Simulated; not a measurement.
## GePH$_{5}$ClF: nudged elastic band (part 2 of 2)

The same run, continued: GePH$_{5}$ClF; RKS revPBE-D4/def2-SVP. It belongs to a series of runs on one base structure; here: band between the two ends.

Geometry of the input (Å):
```
Ge 0.5095  0.0269  -0.1343
Cl 0.9900  -0.0578  1.9824
H  1.8266  0.0517  -0.9427
H  -0.5006  1.1718  -0.3726
F  -0.3092  -1.4825  -0.5308
P  -3.2447  0.2066  1.2323
H  -2.7037  -0.9329  0.5369
H  -4.0618  -0.6169  2.0874
H  -2.1548  0.2148  2.1751
```

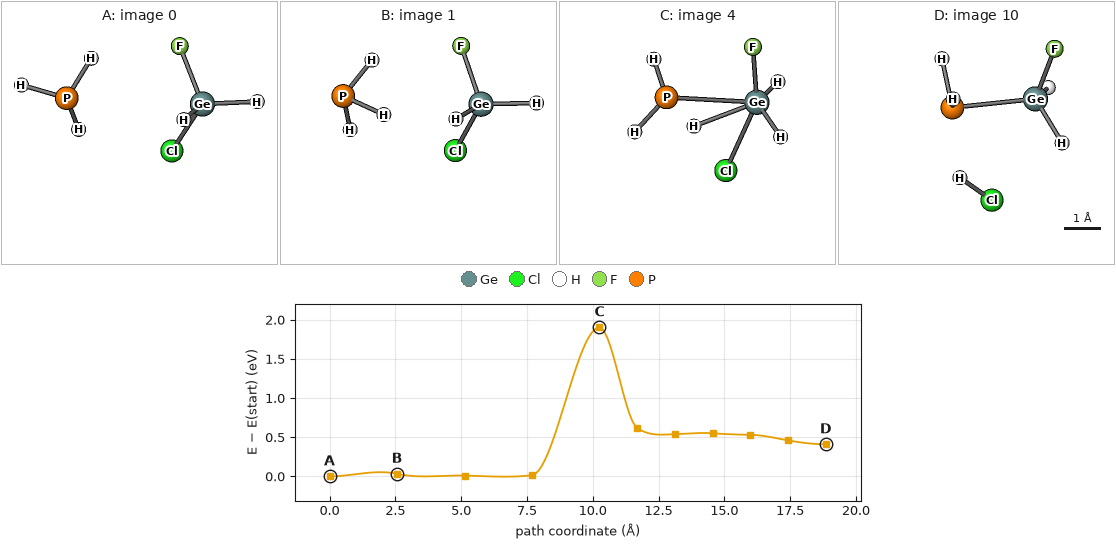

Fig. 1: Images of the last band (counted from 0; ball-and-stick, seen at a tilt) above the energy along the path; the line is a cubic interpolation that uses the forces. The highest image is number 4, 1.905 eV above the start and 1.495 eV above the end (the climbing image); the end lies 0.410 eV above the start. The path is 18.86 Å long. The band converged in 39 iterations.

```
Total energy: -81102.53014159 eV, -2980.4630094340 hartree
Atom 0 at    -0.228745     0.129747    -0.055520 Å, force    -0.000089     0.000029     0.000157 eV/Å
Atom 1 at     0.189358     0.629466     2.397994 Å, force     0.000208     0.000299     0.000185 eV/Å
Atom 2 at     0.950755    -0.853434     0.054215 Å, force    -0.000092     0.000028     0.000019 eV/Å
Atom 3 at    -0.192615     1.618837    -0.434876 Å, force     0.000003    -0.000115     0.000033 eV/Å
Atom 4 at    -1.056737    -0.642864    -1.453394 Å, force    -0.000005     0.000028    -0.000040 eV/Å
Atom 5 at    -2.676626    -0.310321     0.801680 Å, force     0.000228    -0.000032     0.000340 eV/Å
Atom 6 at    -2.538879    -1.737163     0.895577 Å, force    -0.000046     0.000073    -0.000076 eV/Å
Atom 7 at    -2.883839    -0.128504     2.219996 Å, force     0.000010     0.000062    -0.000141 eV/Å
Atom 8 at    -1.211374    -0.123965     1.608128 Å, force    -0.000217    -0.000373    -0.000476 eV/Å
Dipole moment:    -0.108015    -0.083929    -0.015679 e Å
this run last wrote the band of iteration 39 to [file]
```

**The last band as extended XYZ (Å, eV, eV/Å)**
```
9
Properties=species:S:1:pos:R:3:forces:R:3 image=0 energy=-81104.43463
Ge    0.5095    0.0269   -0.1343   -0.0055   0.0016   0.0063
Cl    0.9900   -0.0578    1.9824   -0.0001   0.0009  -0.0050
H     1.8266    0.0517   -0.9427    0.0052  -0.0005  -0.0026
H    -0.5006    1.1718   -0.3726    0.0011  -0.0014   0.0004
F    -0.3092   -1.4825   -0.5308   -0.0017   0.0003   0.0006
P    -3.2447    0.2066    1.2323    0.0044  -0.0028  -0.0010
H    -2.7037   -0.9329    0.5369    0.0010   0.0028   0.0011
H    -4.0618   -0.6169    2.0874   -0.0027  -0.0002   0.0001
H    -2.1548    0.2148    2.1751   -0.0018  -0.0008   0.0001
9
Properties=species:S:1:pos:R:3:forces:R:3 image=1 energy=-81104.40108
Ge    0.3986   -0.1189    0.0983    0.0064  -0.0071   0.0299
Cl    0.9432   -0.8905    2.0555    0.0014   0.0237  -0.0312
H     1.6744    0.2320   -0.7044    0.0141  -0.0476   0.0221
H    -0.6465    1.0000    0.2915    0.0676   0.0170  -0.0384
F    -0.4010   -1.4433   -0.7472   -0.0139   0.0360  -0.0039
P    -3.4965   -0.0332    1.3473   -0.0637  -0.0418  -0.0102
H    -2.8546   -0.9080    0.3992    0.0000   0.0139  -0.0068
H    -2.5463   -0.3578    2.3771    0.0519  -0.0161   0.0375
H    -2.7200    1.1015    0.9166   -0.0638   0.0220   0.0009
9
Properties=species:S:1:pos:R:3:forces:R:3 image=2 energy=-81104.42296
Ge    0.6201    0.0135   -0.1395   -0.0296   0.0015  -0.0082
Cl    0.4102    0.1215    2.0179    0.0143  -0.0024   0.0090
H     1.9980   -0.6015   -0.4745   -0.0021  -0.0056  -0.0028
H     0.2869    1.3948   -0.7468    0.0081   0.0061  -0.0006
F    -0.6024   -1.1142   -0.7266    0.0167   0.0133   0.0082
P    -3.6654   -0.4762    1.5557    0.0094   0.0017   0.0124
H    -2.8748   -0.5554    0.3555   -0.0050  -0.0124   0.0024
H    -2.6104   -1.0618    2.3433   -0.0193   0.0031  -0.0058
H    -3.2109    0.8610    1.8488    0.0076  -0.0052  -0.0146
9
Properties=species:S:1:pos:R:3:forces:R:3 image=3 energy=-81104.41823
Ge    0.5441    0.2289   -0.2027    0.0173   0.0128  -0.0251
Cl    0.7005    0.1732    1.9643    0.0352  -0.0077   0.0151
H     1.8430   -0.3717   -0.7790    0.0397   0.0086  -0.0438
H     0.1346    1.6531   -0.6387    0.0095  -0.0041  -0.0027
F    -0.7623   -0.8545   -0.6767    0.0163  -0.0082   0.0231
P    -3.2768   -0.3016    1.1145   -0.0260  -0.0001  -0.0067
H    -2.8216   -1.6660    1.1210   -0.0166  -0.0005   0.0089
H    -3.9407   -0.4397    2.3874   -0.0464  -0.0118   0.0116
H    -2.0696    0.1602    1.7438   -0.0288   0.0110   0.0196
9
Properties=species:S:1:pos:R:3:forces:R:3 image=4 energy=-81102.53010
Ge   -0.2287    0.1297   -0.0555   -0.0001   0.0000   0.0002
Cl    0.1894    0.6295    2.3980    0.0002   0.0003   0.0002
H     0.9508   -0.8534    0.0542   -0.0001   0.0000   0.0000
H    -0.1926    1.6188   -0.4349    0.0000  -0.0001   0.0000
F    -1.0567   -0.6429   -1.4534    0.0000   0.0000   0.0000
P    -2.6766   -0.3103    0.8017    0.0002   0.0000   0.0003
H    -2.5389   -1.7372    0.8956    0.0000   0.0001  -0.0001
H    -2.8838   -0.1285    2.2200    0.0000   0.0001  -0.0001
H    -1.2114   -0.1240    1.6081   -0.0002  -0.0004  -0.0005
9
Properties=species:S:1:pos:R:3:forces:R:3 image=5 energy=-81103.81571
Ge   -0.5919   -0.0339   -0.3425   -0.0707  -0.0080  -0.0306
Cl    0.1655    0.6696    2.8643    0.0100   0.0092   0.0850
H     0.5831   -0.8859    0.2054   -0.0677   0.0027   0.0184
H    -0.2752    1.4796   -0.4553   -0.0229  -0.0175  -0.0002
F    -0.8608   -0.6394   -1.9850    0.0269   0.0030  -0.1210
P    -2.7591   -0.4073    0.5408   -0.0141  -0.0253  -0.0578
H    -2.4677   -1.7528    0.9615    0.0165  -0.0175   0.0182
H    -2.5835    0.1373    1.8658    0.0685   0.0420  -0.0423
H    -0.8591    0.0147    2.3788    0.0534   0.0114   0.1303
9
Properties=species:S:1:pos:R:3:forces:R:3 image=6 energy=-81103.89410
Ge   -0.6931   -0.1568   -0.5452   -0.0276  -0.0088  -0.0301
Cl    0.0562    0.9306    2.9920    0.0002   0.0031  -0.0046
H     0.3866   -1.0753    0.0893    0.0041  -0.0011   0.0164
H    -0.2691    1.3360   -0.5759    0.0005   0.0073   0.0052
F    -0.7966   -0.6730   -2.2400    0.0151  -0.0066  -0.0007
P    -2.8598   -0.3870    0.3299    0.0400   0.0144  -0.0180
H    -2.5405   -1.6411    0.9669   -0.0112  -0.0051   0.0024
H    -2.4610    0.3741    1.4867   -0.0263  -0.0003   0.0472
H    -0.4713   -0.1257    3.5300    0.0052  -0.0031  -0.0177
9
Properties=species:S:1:pos:R:3:forces:R:3 image=7 energy=-81103.88289
Ge   -0.6991   -0.1905   -0.5173   -0.0191  -0.0292  -0.0137
Cl    0.3470    0.3195    2.9977    0.0074  -0.0104  -0.0026
H     0.3394   -1.2135    0.0153    0.0074  -0.0001   0.0040
H    -0.2178    1.2809   -0.3932   -0.0033   0.0016   0.0054
F    -0.8232   -0.5239   -2.2561    0.0050   0.0050  -0.0038
P    -2.8789   -0.4193    0.3265    0.0065   0.0195   0.0009
H    -2.6618   -1.7838    0.7382    0.0087   0.0017  -0.0169
H    -2.4450    0.0893    1.6038   -0.0027  -0.0095   0.0252
H    -0.6093    1.0231    3.5188   -0.0099   0.0213   0.0014
9
Properties=species:S:1:pos:R:3:forces:R:3 image=8 energy=-81103.90211
Ge   -0.6436   -0.2161   -0.3754   -0.0149   0.0089  -0.0036
Cl    0.2715    0.5504    3.0438   -0.0090   0.0035  -0.0013
H     0.3149   -1.3678    0.0374   -0.0064   0.0009   0.0028
H     0.0210    1.1814   -0.2498    0.0031   0.0031   0.0045
F    -0.9576   -0.4484   -2.1066    0.0060  -0.0030  -0.0201
P    -2.7726   -0.2552    0.6231    0.0379  -0.0113   0.0093
H    -3.0121   -1.5963    0.1519   -0.0030   0.0041   0.0037
H    -2.2118   -0.7221    1.8671   -0.0208  -0.0045   0.0076
H    -0.6584    1.4559    3.0424    0.0072  -0.0018  -0.0028
9
Properties=species:S:1:pos:R:3:forces:R:3 image=9 energy=-81103.97408
Ge   -0.5377   -0.2495   -0.2967   -0.0119  -0.0092   0.0010
Cl    0.2636    0.8529    2.9572   -0.0099   0.0135  -0.0084
H     0.5029   -1.3002    0.1704    0.0109   0.0070   0.0066
H     0.0677    1.1646   -0.4938   -0.0005   0.0003  -0.0065
F    -1.0756   -0.7618   -1.9108    0.0003  -0.0116   0.0012
P    -2.4671   -0.1719    1.0551    0.0126   0.0222   0.0314
H    -3.2811   -0.8037    0.0501   -0.0019   0.0381  -0.0144
H    -2.1589   -1.4109    1.7144    0.0077  -0.0470  -0.0022
H    -0.9625    1.2622    2.7879   -0.0073  -0.0133  -0.0088
9
Properties=species:S:1:pos:R:3:forces:R:3 image=10 energy=-81104.02510
Ge   -0.5151   -0.3223   -0.2395    0.0293   0.0041  -0.0242
Cl    0.3769    1.2910    2.9074    0.0015   0.0016  -0.0007
H     0.6719   -1.1341    0.3362   -0.0033   0.0017   0.0045
H    -0.1541    1.1320   -0.6335   -0.0048  -0.0015   0.0072
F    -0.9946   -1.1355   -1.7428   -0.0020  -0.0025   0.0046
P    -2.3325   -0.3487    1.2411   -0.0161  -0.0019   0.0176
H    -3.2985   -0.0059    0.2330   -0.0029  -0.0028   0.0001
H    -2.5417   -1.7666    1.1289   -0.0067   0.0000  -0.0074
H    -0.8609    0.8720    2.8029    0.0050   0.0013  -0.0018
```

**Results in brief**

- outcome: converged
- highest image above the start: 1.905 eV
- highest image above the end: 1.495 eV
- wall time: 8.2 min (CPU time 16 min)
- peak memory: 0.18 GiB

Whether the highest image is a saddle point, and of what order, was not checked.

Hardware used: 2 threads of Intel Xeon Platinum 8488C (Sapphire Rapids). The host was shared, and the program was a development build.
